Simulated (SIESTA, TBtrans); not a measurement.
# Green-function transport: 1 layer of CaO(001) between Li(100) leads, first of a series, part 4 of 4

How does the conductance change along a series of junctions, the first being 1 layer of CaO(001) between Li(100) leads? The current runs along the third cell vector; the first and last atoms are layers of the leads.

SIESTA 5.4.2 and TBtrans 5.4.2; PBE, numerical atomic orbitals (DZP), PseudoDojo norm-conserving files converted to PSML; Green functions with half-infinite leads (the session's first sound run).

So far, transmission at the Fermi level: step 4 (T(E) at 0 V, 15 atoms, case layers 1) 0.209; step 6 (16 atoms, case layers 2) 0.0259; step 8 (19 atoms, case layers 3) 0.00535; step 10 (20 atoms, case layers 4) 0.00124; step 12 (23 atoms, case layers 5) 3.3e-4.

## 13. Self-consistent junction, 0 V, 24 atoms, case layers 6

This step: PBE, numerical atomic orbitals (DZP), PseudoDojo norm-conserving files converted to PSML; periodic run of the junction (SIESTA 5.4.2).

System of this step: 6 layers of CaO(001) between Li(100) leads. The cell holds 24 atoms: 12 Li, 6 O and 6 Ca. Cell: a = 3.440 Å, b = 3.440 Å, c = 35.020 Å, α = 90.0°, β = 90.0°, γ = 90.0°. Regions: left electrode layer, 4 atoms (4 Li); scattering region, 16 atoms (4 Li, 6 O and 6 Ca); right electrode layer, 4 atoms (4 Li). The structure's axis is c.

Changed here: layers 6.

DEV.fdf reads:

```
SystemLabel DEV
NumberOfAtoms 24
NumberOfSpecies 3
%block ChemicalSpeciesLabel
  1 3 Li
  2 8 O
  3 20 Ca
%endblock ChemicalSpeciesLabel
LatticeConstant 1.0 Ang
%block LatticeVectors
  3.440000 0.000000 0.000000
  0.000000 3.440000 0.000000
  0.000000 0.000000 35.020000
%endblock LatticeVectors
AtomicCoordinatesFormat Ang
%block AtomicCoordinatesAndAtomicSpecies
  0.000000 0.000000 0.860000 1
  1.720000 1.720000 2.580000 1
  0.000000 0.000000 4.300000 1
  1.720000 1.720000 6.020000 1
  0.000000 0.000000 7.740000 1
  1.720000 1.720000 9.460000 1
  1.720000 1.720000 11.460000 2
  0.000000 0.000000 11.460000 3
  0.000000 0.000000 13.880000 2
  1.720000 1.720000 13.880000 3
  1.720000 1.720000 16.300000 2
  0.000000 0.000000 16.300000 3
  0.000000 0.000000 18.720000 2
  1.720000 1.720000 18.720000 3
  1.720000 1.720000 21.140000 2
  0.000000 0.000000 21.140000 3
  0.000000 0.000000 23.560000 2
  1.720000 1.720000 23.560000 3
  0.000000 0.000000 25.560000 1
  1.720000 1.720000 27.280000 1
  0.000000 0.000000 29.000000 1
  1.720000 1.720000 30.720000 1
  0.000000 0.000000 32.440000 1
  1.720000 1.720000 34.160000 1
%endblock AtomicCoordinatesAndAtomicSpecies
XC.Functional GGA
XC.Authors PBE
PAO.BasisSize DZP
PAO.EnergyShift 0.01 Ry
PAO.SplitNorm 0.15
Mesh.Cutoff 300 Ry
ElectronicTemperature 300 K
Spin non-polarized
MaxSCFIterations 200
SCF.MustConverge true
SCF.DM.Tolerance 0.0001
SCF.H.Tolerance 0.001 eV
SCF.Mixer.Method Pulay
SCF.Mixer.Weight 0.05
SCF.Mixer.History 10
WriteMullikenPop 1
PAO.Polarization.NonPerturbative true
%block kgrid.MonkhorstPack
  8 0 0 0.0
  0 8 0 0.0
  0 0 2 0.0
%endblock kgrid.MonkhorstPack
%block TS.Elecs
  Left
  Right
%endblock TS.Elecs
%block TS.Elec.Left
  HS ELEC.TSHS
  DM-init bulk
  chemical-potential Left
  semi-inf-direction -A3
  electrode-position 1
  bulk true
  Eta 0.0001 eV
  Out-of-core true
  tbt.Out-of-core false
%endblock TS.Elec.Left
%block TS.Elec.Right
  HS ELEC.TSHS
  DM-init bulk
  chemical-potential Right
  semi-inf-direction +A3
  electrode-position end -1
  bulk true
  Eta 0.0001 eV
  Out-of-core true
  tbt.Out-of-core false
%endblock TS.Elec.Right
%block TS.ChemPots
  Left
  Right
%endblock TS.ChemPots
%block TS.ChemPot.Left
  mu V/2
  contour.eq
    begin
      C-Left
      T-Left
    end
%endblock TS.ChemPot.Left
%block TS.Contour.C-Left
  part circle
  from -70.0 eV + V/2 to -10 kT + V/2
  points 40
  method g-legendre
%endblock TS.Contour.C-Left
%block TS.Contour.T-Left
  part tail
  from prev to inf
  points 10
  method g-fermi
%endblock TS.Contour.T-Left
%block TS.ChemPot.Right
  mu -V/2
  contour.eq
    begin
      C-Right
      T-Right
    end
%endblock TS.ChemPot.Right
%block TS.Contour.C-Right
  part circle
  from -70.0 eV - V/2 to -10 kT - V/2
  points 40
  method g-legendre
%endblock TS.Contour.C-Right
%block TS.Contour.T-Right
  part tail
  from prev to inf
  points 10
  method g-fermi
%endblock TS.Contour.T-Right
TS.Elecs.Neglect.Principal true
TS.Contours.Eq.Pole 2.5 eV
%block TS.Contours.nEq
  neq
%endblock TS.Contours.nEq
%block TS.Contour.nEq.neq
  part line
  from -|V|/2 - 5 kT to |V|/2 + 5 kT
  delta 0.02 eV
  method mid-rule
%endblock TS.Contour.nEq.neq
Diag.ParallelOverK true
SaveElectrostaticPotential true
DM.UseSaveDM true
SolutionMethod diagon
TS.HS.Save true
```

Launch:

```bash
$ OMP_NUM_THREADS=1 mpirun -n 4 siesta DEV.fdf > s5.scf0.out
```

Output:

```text
[...]
initatomlists: Number of atoms, orbitals, and projectors:     24   204   282
siesta: k-grid: Number of k-points = 77
Attempting to read DM from file... Failed...
InitMesh: MESH = 36 x 36 x 384 = 497664
[...]
iscf     Eharris(eV)        E_KS(eV)     FreeEng(eV)     dDmax    Ef(eV) dHmax(eV)
[...]
scf:   18   -11377.752694   -11377.752695   -11377.760037  0.000204 -5.466523  0.001493
   scf:   19   -11377.752696   -11377.752695   -11377.760037  0.000022 -5.466496  0.002466
   scf:   20   -11377.752695   -11377.752695   -11377.760037  0.000031 -5.466472  0.001898
   scf:   21   -11377.752696   -11377.752696   -11377.760037  0.000047 -5.466349  0.000887
[...]
SCF Convergence by DM+H criterion
max |DM_out - DM_in|         :     0.0000468692
max |H_out - H_in|      (eV) :     0.0008870121
SCF cycle converged after 21 iterations
siesta:         Total =  -11377.752696
siesta:         Fermi =      -5.466349
Job completed
```

Elapsed: 35 s, on 4 MPI ranks of Arm Neoverse V2, shared host; peak memory 1 GiB.

The potential energy less E_F, planar mean oscillates, so the rows of the table below give means over windows of 2.5 Å about each position, cut where the curve ends. Its first 14 maxima inside the range that stand out by 2 % of the span (Å: eV): 1.7: 0.460, 3.5: 0.462, 5.1: 0.448, 6.9: 0.389, 8.6: 0.770, 10.1: -1.10, 12.6: -1.77, 15.0: -1.70, 17.5: -1.68, 20.0: -1.70, 22.3: -1.71, 24.9: -1.10, 26.4: 0.729, 28.2: 0.391. Its first 14 minima: 0.8: -1.65, 2.6: -1.65, 4.3: -1.73, 6.1: -1.62, 7.8: -1.55, 9.6: -2.18, 11.5: -21.5, 13.9: -21.5, 16.3: -21.5, 18.7: -21.5, 21.2: -21.5, 23.6: -21.2, 25.4: -2.18, 27.4: -1.52.

Electrostatic, planar mean. The potential energy less E_F, planar mean by z; means over each step:

| z (Å) | potential energy less E_F, planar mean (eV) |
| --- | --- |
| 0.0 | -0.714 |
| 2.5 | -0.293 |
| 5.0 | -0.722 |
| 7.5 | -0.277 |
| 10.0 | -3.25 |
| 12.5 | -9.22 |
| 15.0 | -9.23 |
| 17.5 | -9.25 |
| 20.0 | -9.25 |
| 22.5 | -9.22 |
| 25.0 | -3.39 |
| 27.5 | -0.263 |
| 30.0 | -0.731 |
| 32.5 | -0.289 |

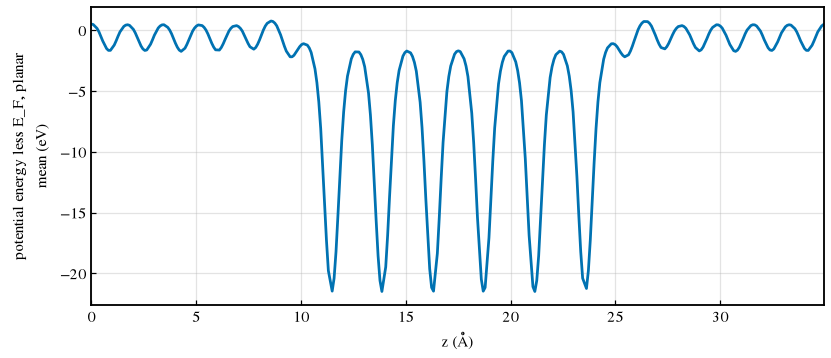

Potential energy less E_F, planar mean, plotted against z.

Counted from each run's Fermi level, the end layer's on-site energies lie 0.011 eV from those of the bulk electrode, a small step on average.

## 14. Transmission at zero bias, 24 atoms, case layers 6

This step: PBE, numerical atomic orbitals (DZP), PseudoDojo norm-conserving files converted to PSML; Hamiltonian of the periodic cell between leads' self-energies (TBtrans 5.4.2).

TBT.fdf reads:

```
TS.Voltage 0 eV
TBT.HS DEV.TSHS
%block TBT.k
  14 0 0 0.0
  0 14 0 0.0
  0 0 1 0.0
%endblock TBT.k
%block TBT.Contour.line
  from -1.02 eV to 1.02 eV
  delta 0.04 eV
  method mid-rule
%endblock TBT.Contour.line
TBT.T.Bulk true
TBT.DOS.Gf true
TBT.T.Eig 0
TBT.Elecs.Eta 0.0001 eV
%include DEV.fdf
```

Launch:

```bash
$ OMP_NUM_THREADS=1 mpirun -n 4 tbtrans TBT.fdf > s5.tbt0.out
```

Output:

```text
[set-up: chosen lines alone; mixer, timer, moment and ruler lines and repeats of a warning are left out throughout]
                           *  WELCOME TO TBtrans  *
reinit: Reading from file TBT.fdf
reinit: System Label: DEV
tbt: Number of transport k-points = 100
tbt: Electronic temperature (reference)             =  300.0000 K
tbt: No applied bias
tbt:           >> Electrodes <<
tbt: >> Left
tbt:   Chemical shift                               =    0.000000 eV
tbt:   Electronic temperature                       =  300.000000 K
[...]
Overlap          :  S(23,2357)|@R=2 = -0.655E-05
 Right principal cell is extending out with 64 elements:
    Atom 1 connects with atom 4
    Orbital 5 connects with orbital 23
    Hamiltonian value: |H(5,3551)|@R=-2 =  0.223E-02 eV
    Overlap          :  S(5,3551)|@R=-2 = -0.655E-05
Region (16): [A]-device
  [ 5 -- 20 ]
  [ 1 -- 4 ]
  [ 21 -- 24 ]
  [ 16 -- 20 ]
Region (3): [TRI] device region
tbt: [memory] sum of electrode and sparse: 3.315 MB
tbt: Estimated file size of DEV.TBT.nc: 4.035 MB
[...]
Currents (ensure entire Fermi function window):
Left -> Right, V [V] / I [A]:  0.00000     V /  0.00000     A
Left -> Right, V [V] / P [W]:  0.00000     V /  0.00000     W
```

Run time: 7.7 s. Hardware: 4 MPI ranks; peak memory 0.21 GiB.

One spin. The transmission by energy, zero at the Fermi level:

| energy (eV) | transmission |
| --- | --- |
| -1.000 | 2.9e-5 |
| -0.800 | 3.3e-5 |
| -0.600 | 3.8e-5 |
| -0.400 | 4.8e-5 |
| -0.200 | 6.4e-5 |
| 0.000 | 9.4e-5 |
| 0.200 | 1.5e-4 |
| 0.400 | 2.9e-4 |
| 0.600 | 6.9e-4 |
| 0.800 | 0.00230 |
| 1.000 | 0.0102 |

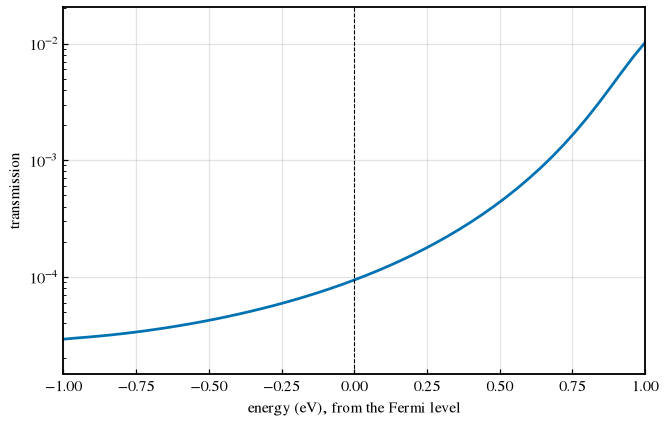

Transmission against energy.

The conductance is 9.5e-5 G0, 4.5e-4 times that of the case layers 1. The thermopower is negative, since T(E) rises through the Fermi level. Per area that is a resistance of 16.1 Ω µm².

## 15. Self-consistent junction, 0 V, 27 atoms, case layers 7

This step: PBE, numerical atomic orbitals (DZP), PseudoDojo norm-conserving files converted to PSML; periodic run of the junction (SIESTA 5.4.2).

System of this step: 7 layers of CaO(001) between Li(100) leads. The cell holds 27 atoms: 13 Li, 7 O and 7 Ca. Cell: a = 3.440 Å, b = 3.440 Å, c = 39.160 Å, α = 90.0°, β = 90.0°, γ = 90.0°. Regions: left electrode layer, 4 atoms (4 Li); scattering region, 19 atoms (5 Li, 7 O and 7 Ca); right electrode layer, 4 atoms (4 Li). The structure's axis is c.

Changed here: layers 7.

Changes to DEV.fdf since step 13:

```diff
@@ -1,3 +1,3 @@
 SystemLabel DEV
-NumberOfAtoms 24
+NumberOfAtoms 27
 NumberOfSpecies 3
@@ -12,3 +12,3 @@
   0.000000 3.440000 0.000000
-  0.000000 0.000000 35.020000
+  0.000000 0.000000 39.160000
 %endblock LatticeVectors
@@ -34,8 +34,11 @@
   1.720000 1.720000 23.560000 3
-  0.000000 0.000000 25.560000 1
-  1.720000 1.720000 27.280000 1
-  0.000000 0.000000 29.000000 1
-  1.720000 1.720000 30.720000 1
-  0.000000 0.000000 32.440000 1
-  1.720000 1.720000 34.160000 1
+  1.720000 1.720000 25.980000 2
+  0.000000 0.000000 25.980000 3
+  1.720000 1.720000 27.980000 1
+  0.000000 0.000000 29.700000 1
+  1.720000 1.720000 31.420000 1
+  0.000000 0.000000 33.140000 1
+  1.720000 1.720000 34.860000 1
+  0.000000 0.000000 36.580000 1
+  1.720000 1.720000 38.300000 1
 %endblock AtomicCoordinatesAndAtomicSpecies
```

Launch:

```bash
$ OMP_NUM_THREADS=1 mpirun -n 4 siesta DEV.fdf > s6.scf0.out
```

Output:

```text
[...]
initatomlists: Number of atoms, orbitals, and projectors:     27   232   321
siesta: k-grid: Number of k-points = 77
Attempting to read DM from file... Failed...
InitMesh: MESH = 36 x 36 x 432 = 559872
[...]
iscf     Eharris(eV)        E_KS(eV)     FreeEng(eV)     dDmax    Ef(eV) dHmax(eV)
[...]
scf:   16   -13078.215429   -13078.215422   -13078.233780  0.000364 -5.467580  0.004143
   scf:   17   -13078.215423   -13078.215422   -13078.233781  0.000042 -5.467514  0.003779
   scf:   18   -13078.215425   -13078.215424   -13078.233784  0.000378 -5.466968  0.005306
   scf:   19   -13078.215421   -13078.215423   -13078.233785  0.000014 -5.466921  0.000985
[...]
SCF Convergence by DM+H criterion
max |DM_out - DM_in|         :     0.0000143635
max |H_out - H_in|      (eV) :     0.0009845400
SCF cycle converged after 19 iterations
siesta:         Total =  -13078.215423
siesta:         Fermi =      -5.466921
Job completed
```

The job ended after 40 s (4 MPI ranks; peak memory 1.1 GiB).

The potential energy less E_F, planar mean oscillates, so the rows of the table below give means over windows of 2 Å about each position, cut where the curve ends. Its first 14 maxima inside the range that stand out by 2 % of the span (Å: eV): 1.7: 0.486, 3.4: 0.433, 5.1: 0.456, 6.9: 0.406, 8.6: 0.776, 10.2: -1.06, 12.7: -1.67, 15.0: -1.66, 17.5: -1.65, 19.9: -1.69, 22.3: -1.67, 24.8: -1.71, 27.3: -1.06, 28.9: 0.764. Its first 14 minima: 0.8: -1.65, 2.6: -1.63, 4.4: -1.68, 6.0: -1.66, 7.7: -1.55, 9.5: -2.17, 11.5: -21.3, 13.9: -21.5, 16.3: -21.4, 18.7: -21.3, 21.2: -21.1, 23.5: -20.9, 26.0: -21.4, 27.9: -2.17.

Electrostatic, planar mean. Potential energy less E_F, planar mean against z; means over each step:

| z (Å) | potential energy less E_F, planar mean (eV) |
| --- | --- |
| 0 | -0.633 |
| 2 | -0.568 |
| 4 | -0.454 |
| 6 | -0.391 |
| 8 | -0.266 |
| 10 | -2.32 |
| 12 | -9.53 |
| 14 | -10.3 |
| 16 | -10.1 |
| 18 | -8.70 |
| 20 | -6.56 |
| 22 | -7.86 |
| 24 | -9.84 |
| 26 | -10.3 |
| 28 | -0.907 |
| 30 | -0.362 |
| 32 | -0.580 |
| 34 | -0.662 |
| 36 | -0.566 |
| 38 | -0.397 |

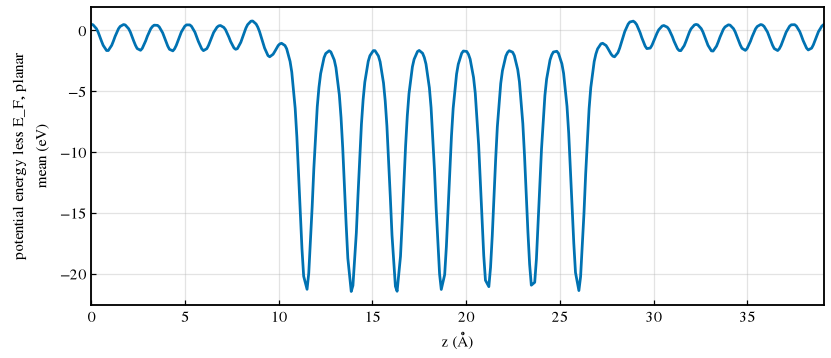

Potential energy less E_F, planar mean against z.

Counted from each run's Fermi level, the end layer's on-site energies lie 4.5e-4 eV from those of the bulk electrode, a small step on average.

## 16. T(E) at 0 V, 27 atoms, case layers 7

This step: PBE, numerical atomic orbitals (DZP), PseudoDojo norm-conserving files converted to PSML; Hamiltonian of the periodic cell between leads' self-energies (TBtrans 5.4.2).

TBT.fdf is that of step 14.

Launch:

```bash
$ OMP_NUM_THREADS=1 mpirun -n 4 tbtrans TBT.fdf > s6.tbt0.out
```

Output:

```text
[set-up: chosen lines alone; mixer, timer, moment and ruler lines and repeats of a warning are left out throughout]
                           *  WELCOME TO TBtrans  *
reinit: Reading from file TBT.fdf
reinit: System Label: DEV
tbt: Number of transport k-points = 100
tbt: Electronic temperature (reference)             =  300.0000 K
tbt: No applied bias
tbt:           >> Electrodes <<
tbt: >> Left
tbt:   Chemical shift                               =    0.000000 eV
tbt:   Electronic temperature                       =  300.000000 K
[...]
Overlap          :  S(23,2357)|@R=2 = -0.655E-05
 Right principal cell is extending out with 64 elements:
    Atom 1 connects with atom 4
    Orbital 5 connects with orbital 23
    Hamiltonian value: |H(5,3551)|@R=-2 =  0.223E-02 eV
    Overlap          :  S(5,3551)|@R=-2 = -0.655E-05
Region (19): [A]-device
  [ 5 -- 23 ]
  [ 1 -- 4 ]
  [ 24 -- 27 ]
  [ 20 -- 23 ]
Region (4): [TRI] device region
tbt: [memory] sum of electrode and sparse: 3.681 MB
tbt: Estimated file size of DEV.TBT.nc: 4.580 MB
[...]
Currents (ensure entire Fermi function window):
Left -> Right, V [V] / I [A]:  0.00000     V /  0.00000     A
Left -> Right, V [V] / P [W]:  0.00000     V /  0.00000     W
```

Run time: 8.9 s. Hardware: 4 MPI ranks; peak memory 0.22 GiB.

One spin. The transmission by energy, zero at the Fermi level:

| energy (eV) | transmission |
| --- | --- |
| -1.000 | 6.2e-6 |
| -0.880 | 6.6e-6 |
| -0.760 | 7.1e-6 |
| -0.640 | 8.0e-6 |
| -0.520 | 9.1e-6 |
| -0.400 | 1.1e-5 |
| -0.280 | 1.3e-5 |
| -0.160 | 1.7e-5 |
| -0.040 | 2.2e-5 |
| 0.000 | 2.5e-5 |
| 0.040 | 2.8e-5 |
| 0.160 | 4.0e-5 |
| 0.280 | 6.1e-5 |
| 0.400 | 1.0e-4 |
| 0.520 | 1.8e-4 |
| 0.640 | 3.8e-4 |
| 0.760 | 9.8e-4 |
| 0.880 | 0.00325 |
| 1.000 | 0.00931 |

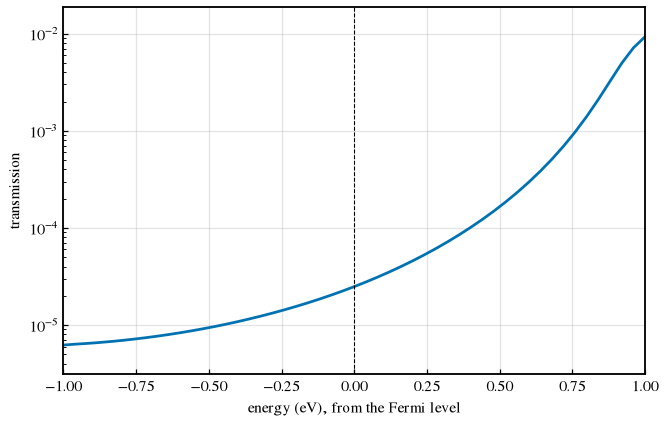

Transmission, plotted against energy.

The conductance is 2.5e-5 G0, 1.2e-4 times that of the case layers 1. The thermopower is negative, since T(E) rises through the Fermi level. Per area that is a resistance of 60.7 Ω µm².

## 17. Comparing the runs

Results by setting:

| case | conductance (G₀) | thermopower (μV/K) |
| --- | --- | --- |
| layers 1 | 0.2083 | -5.239 |
| layers 2 | 0.02587 | -3.579 |
| layers 3 | 0.005357 | -4.926 |
| layers 4 | 0.001244 | -7.974 |
| layers 5 | 3.28e-4 | -11.44 |
| layers 6 | 9.47e-5 | -16.10 |
| layers 7 | 2.51e-5 | -19.90 |

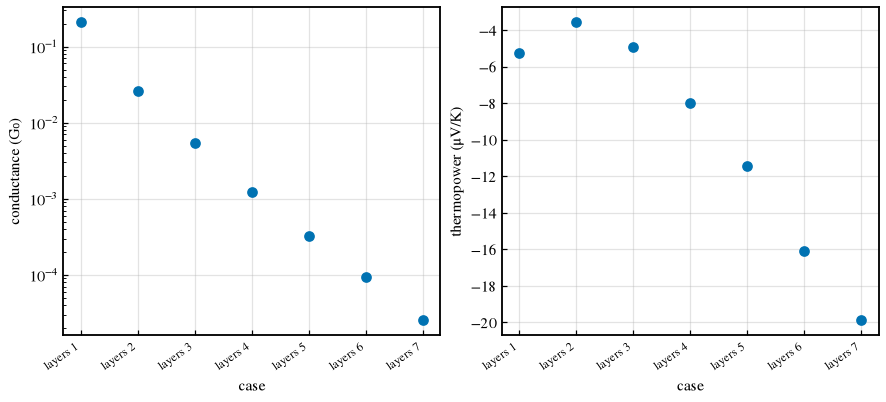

The series as plots.

The runs together. The transmission by energy, zero at the Fermi level:

| energy (eV) | layers 1 | layers 2 | layers 3 | layers 5 | layers 6 | layers 7 |
| --- | --- | --- | --- | --- | --- | --- |
| -1.000 | 0.0947 | 0.0175 | 0.00368 | 1.4e-4 | 2.9e-5 | 6.2e-6 |
| -0.920 | 0.102 | 0.0180 | 0.00377 | 1.5e-4 | 3.0e-5 | 6.5e-6 |
| -0.800 | 0.110 | 0.0187 | 0.00385 | 1.5e-4 | 3.3e-5 | 6.9e-6 |
| -0.720 | 0.117 | 0.0191 | 0.00392 | 1.6e-4 | 3.4e-5 | 7.4e-6 |
| -0.600 | 0.126 | 0.0200 | 0.00405 | 1.7e-4 | 3.8e-5 | 8.3e-6 |
| -0.520 | 0.131 | 0.0206 | 0.00415 | 1.8e-4 | 4.1e-5 | 9.1e-6 |
| -0.400 | 0.142 | 0.0215 | 0.00433 | 2.0e-4 | 4.8e-5 | 1.1e-5 |
| -0.320 | 0.156 | 0.0222 | 0.00447 | 2.2e-4 | 5.3e-5 | 1.2e-5 |
| -0.200 | 0.177 | 0.0235 | 0.00473 | 2.5e-4 | 6.4e-5 | 1.6e-5 |
| -0.120 | 0.189 | 0.0244 | 0.00495 | 2.7e-4 | 7.4e-5 | 1.8e-5 |
| 0.000 | 0.209 | 0.0259 | 0.00535 | 3.3e-4 | 9.4e-5 | 2.5e-5 |
| 0.120 | 0.224 | 0.0274 | 0.00581 | 4.0e-4 | 1.2e-4 | 3.5e-5 |
| 0.200 | 0.239 | 0.0287 | 0.00620 | 4.6e-4 | 1.5e-4 | 4.6e-5 |
| 0.320 | 0.246 | 0.0308 | 0.00685 | 6.0e-4 | 2.2e-4 | 7.2e-5 |
| 0.400 | 0.253 | 0.0323 | 0.00732 | 7.3e-4 | 2.9e-4 | 1.0e-4 |
| 0.480 | 0.204 | 0.0338 | 0.00768 | 9.0e-4 | 4.0e-4 | 1.5e-4 |
| 0.600 | 0.231 | 0.0364 | 0.00875 | 0.00130 | 6.9e-4 | 3.0e-4 |
| 0.640 | 0.236 | 0.0373 | 0.00911 | 0.00149 | 8.5e-4 | 3.8e-4 |
| 0.720 | 0.231 | 0.0389 | 0.0100 | 0.00199 | 0.00135 | 7.0e-4 |
| 0.800 | 0.255 | 0.0408 | 0.0113 | 0.00277 | 0.00230 | 0.00141 |
| 0.840 | 0.261 | 0.0418 | 0.0122 | 0.00330 | 0.00307 | 0.00212 |
| 0.880 | 0.259 | 0.0427 | 0.0127 | 0.00398 | 0.00417 | 0.00325 |
| 1.000 | 0.222 | 0.0455 | 0.0148 | 0.00731 | 0.0102 | 0.00931 |

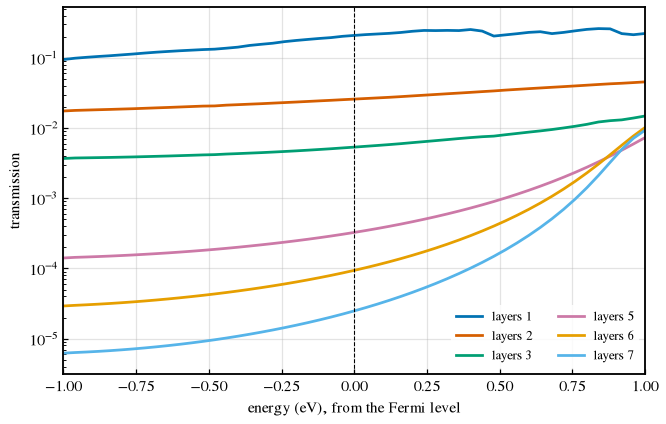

Transmission, plotted against energy.

## 18. Trend over the series

This step: conductance over a series of junctions (SIESTA post-processed).

The members are gathered to read the trend.

The conductance by layers:

| layers | conductance (G0 = 2e²/h, a cell) |
| --- | --- |
| 1.00 | 0.208 |
| 2.00 | 0.0259 |
| 3.00 | 0.00536 |
| 4.00 | 0.00124 |
| 5.00 | 3.3e-4 |
| 6.00 | 9.5e-5 |
| 7.00 | 2.5e-5 |

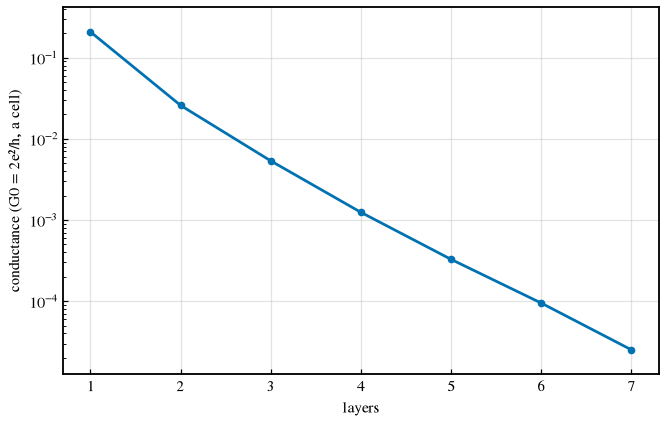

Conductance against layers.

## 19. Results

* conductance, layers 1: 0.208 G₀
* conductance, layers 7: 2.5e-5 G₀

The conductance goes from 0.208 to 2.5e-5 G0 as the number of layers goes from 1 to 7, falling at every step. Past the first member it decays as exp(−βx) with β = 1.37 per layer. By hand from the second and last members: ln(0.0259 / 2.5e-5) / (7 − 2) = 1.39. In the case layers 1 the junction passes 17 % of what the lead's channels allow. The geometry stands as built, unrelaxed. The transverse mesh and the energy step were not refined, so the conductance is not shown to be converged. The barrier is strained to the lead's lattice, with one termination and registry; semilocal functionals give it too small a gap. Of the session's 25 records, 9 are not shown: repeated electrode runs and relaxations, cycles of the same form as earlier ones, some side tests of settings, or summaries that rest on unsound runs.

[Logs are printed without paths, hosts, clocks, repeated set-up lines and the standing remarks that a program may print on its own settings, such as how far it seeks lower states.]

[Hosts, paths, dates, database ids (printed as entryN), source tags and the programs' standing remarks are cut or masked in the printed files.]

[The hand estimate by Mott's formula is printed only where it lies within 25 % of the full integral.]
